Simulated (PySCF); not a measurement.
## C5H4F4S: excited-state calculation

System: C5H4F4S.
Method: TDDFT HCTH407/def2-SVPD, vertical, gas phase, core orbitals frozen in the response (PySCF 2.14.0).

The geometry comes from this level: GFN2-xTB. It belongs to a series of runs on one base structure; here: HCTH407/def2-SVPD; 25 states.

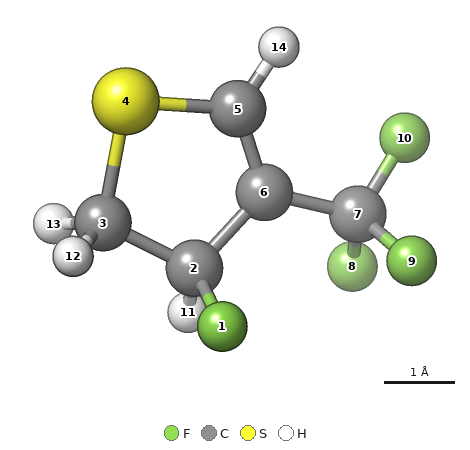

Figure 1. The input geometry (ball-and-stick view, seen at a tilt; atoms are numbered from 1 in the order of the input).

Input file
```
{"job": {"kind": "uv", "xc": "HCTH407", "basis": "def2-SVPD", "nstates": 25, "ntriplets": 0, "tda": false}, "charge": 0, "multiplicity": 1}
F     -0.485024    -1.639203     1.078657
C     -0.499944    -0.883368    -0.081626
C     -1.902991    -0.319823    -0.302732
S     -1.865733     1.476080     0.066192
C     -0.151466     1.478388     0.188028
C      0.437827     0.284706     0.059326
C      1.910983     0.057808     0.113853
F      2.322487    -0.757720    -0.875450
F      2.324919    -0.505969     1.258136
F      2.602343     1.199761    -0.019088
H     -0.197807    -1.573379    -0.879362
H     -2.616104    -0.799214     0.364967
H     -2.230983    -0.434890    -1.333469
H      0.350815     2.416350     0.340403
```

The first line tells a small driver script what to run in PySCF; the rest is the geometry in Å.

Run on 1 CPU thread, shared host.

Command:
```bash
OMP_NUM_THREADS=1 python <driver script> task.json out
```

Output
```
coarse grid: 13880 points
cycle   1  E = -989.5985146985  dE =  1.439e+00  |g| = 1.016e+00  |ddm| = 6.634e+00
cycle   2  E = -989.1662749305  dE =  4.322e-01  |g| = 1.931e+00  |ddm| = 3.148e+00
cycle   3  E = -989.7721198800  dE = -6.058e-01  |g| = 1.555e-01  |ddm| = 2.052e+00
cycle   4  E = -989.7752917928  dE = -3.172e-03  |g| = 1.019e-01  |ddm| = 4.677e-01
cycle   5  E = -989.7775194346  dE = -2.228e-03  |g| = 3.618e-02  |ddm| = 2.825e-01
cycle   6  E = -989.7778967506  dE = -3.773e-04  |g| = 1.331e-02  |ddm| = 1.017e-01
cycle   7  E = -989.7779364338  dE = -3.968e-05  |g| = 3.465e-03  |ddm| = 2.630e-02
cycle   8  E = -989.7779392031  dE = -2.769e-06  |g| = 7.429e-04  |ddm| = 7.055e-03
final grid: 135696 points
cycle   9  E = -989.8881796343  dE = -9.140e-05  |g| = 1.365e-02  |ddm| = 3.320e-01
cycle  10  E = -989.8881122340  dE =  6.740e-05  |g| = 2.436e-02  |ddm| = 3.521e-02
cycle  11  E = -989.8882080950  dE = -9.586e-05  |g| = 2.212e-03  |ddm| = 2.426e-02
cycle  12  E = -989.8882091314  dE = -1.036e-06  |g| = 7.133e-04  |ddm| = 5.691e-03
cycle  13  E = -989.8882092606  dE = -1.291e-07  |g| = 2.841e-04  |ddm| = 2.167e-03
cycle  14  E = -989.8882092813  dE = -2.071e-08  |g| = 9.720e-05  |ddm| = 6.509e-04
cycle  15  E = -989.8882092834  dE = -2.094e-09  |g| = 1.978e-05  |ddm| = 1.871e-04
cycle  16  E = -989.8882092834  dE = -8.981e-11  |g| = 7.844e-06  |ddm| = 6.306e-05
```

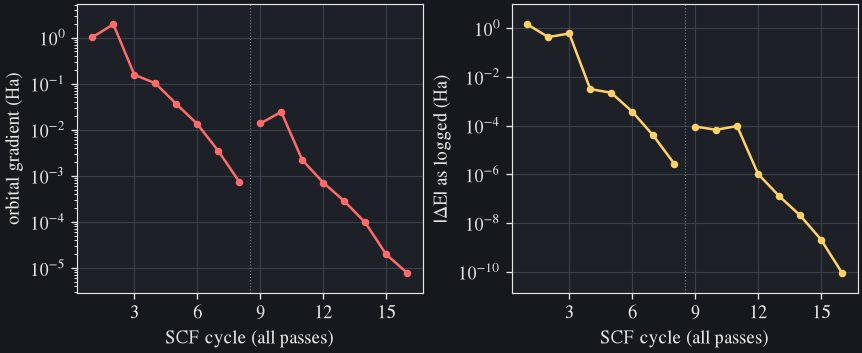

Figure 2. Convergence of the self-consistent field: orbital gradient and size of the energy change against the SCF cycle. The dotted line marks the change from a coarse to the final integration grid. The first 8 cycles use a coarse grid, the final grid takes over at cycle 9, and the field converges after 16 cycles in all.

```
converged SCF energy = -989.8882092834

Static polarisability (au): isotropic 82.298, principal 62.481 81.559 102.853

Singlet excitations
state   eV       nm        f      main configurations
  1   4.6848    264.7   0.11932   H->L 0.82, H->L+1 0.13
  2   5.0436    245.8   0.04504   H->L+1 0.86, H->L 0.12
  3   5.6145    220.8   0.00728   H->L+2 0.98
  4   6.2185    199.4   0.03206   H->L+3 0.89
  5   6.3091    196.5   0.00527   H-1->L 0.91
  6   6.4512    192.2   0.00530   H->L+4 0.89
  7   6.6024    187.8   0.01150   H-2->L 0.47, H->L+5 0.27, H-3->L 0.20
  8   6.6196    187.3   0.00350   H->L+5 0.59, H-2->L 0.22, H-3->L 0.09
  9   6.8590    180.8   0.01482   H->L+6 0.92
 10   7.0842    175.0   0.00630   H->L+7 0.89
 11   7.1896    172.4   0.01039   H-4->L 0.54, H->L+8 0.34
 12   7.2455    171.1   0.00632   H->L+8 0.54, H-4->L 0.32
 13   7.3635    168.4   0.00206   H-1->L+1 0.71, H-3->L 0.12
 14   7.4394    166.7   0.00607   H-2->L+1 0.75, H->L+9 0.13
 15   7.5059    165.2   0.01793   H->L+9 0.77, H-2->L+1 0.12
 16   7.6191    162.7   0.00008   H-5->L 0.99
 17   7.7727    159.5   0.09793   H-3->L 0.32, H-2->L 0.14, H-1->L+1 0.13
 18   7.8502    157.9   0.00314   H-3->L+1 0.94
 19   7.9221    156.5   0.00696   H->L+10 0.95
 20   7.9906    155.2   0.02300   H-1->L+2 0.86, H-6->L 0.10
 21   8.0034    154.9   0.00107   H-6->L 0.78, H-1->L+2 0.10, H-7->L 0.09
 22   8.1005    153.1   0.02141   H->L+11 0.94
 23   8.1368    152.4   0.00215   H-7->L 0.67, H-2->L+2 0.23
 24   8.1620    151.9   0.01707   H-2->L+2 0.72, H-7->L 0.19
 25   8.3350    148.8   0.00824   H->L+12 0.90
```

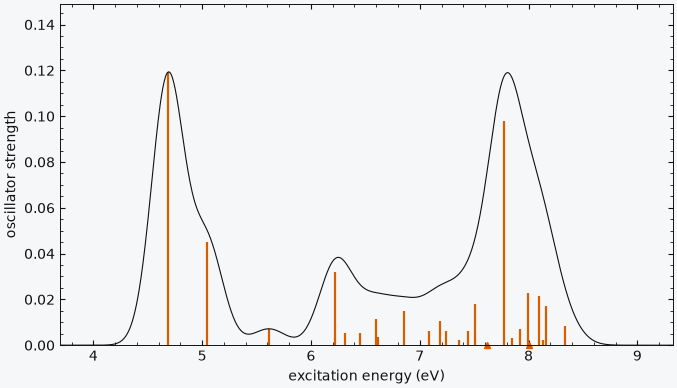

Figure 3. Computed excitations as sticks (degenerate states added up, dark ones marked on the axis), with a Gaussian envelope of 0.35 eV full width at half maximum, scaled to the tallest. Of the 25 states the lowest lies at 4.68 eV (f = 0.119); the strongest line is at 4.68 eV, or 265 nm (f = 0.119).

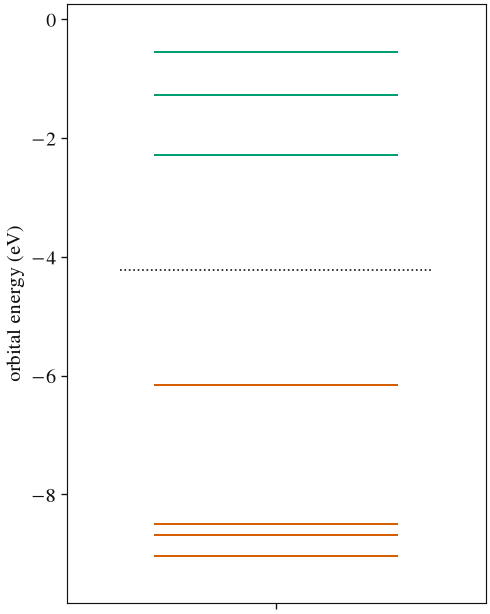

Figure 4. Orbital energies near the frontier; the dotted line parts filled from empty levels, and levels within 0.02 eV of each other stand side by side. Highest filled −6.15 eV, lowest empty −2.29 eV, 3.86 eV apart.

Summary

```json
{"quantity": "outcome", "value": "converged"}
{"quantity": "total energy", "value": "−989.888209 hartree"}
{"quantity": "HOMO", "value": "−6.15 eV"}
{"quantity": "LUMO", "value": "−2.29 eV"}
{"quantity": "dipole moment", "value": "3.14 D"}
{"quantity": "mean polarisability", "value": "82.30 a.u."}
{"quantity": "lowest excitation", "value": "4.68 eV"}
{"quantity": "wall time", "value": "57 s"}
{"quantity": "peak memory", "value": "0.87 GiB"}
```

Notes

Settings chosen away from the usual ones: HCTH407/def2-SVPD; 25 states.

Hardware: one thread of AMD EPYC 9R14. The machine was shared with other jobs.
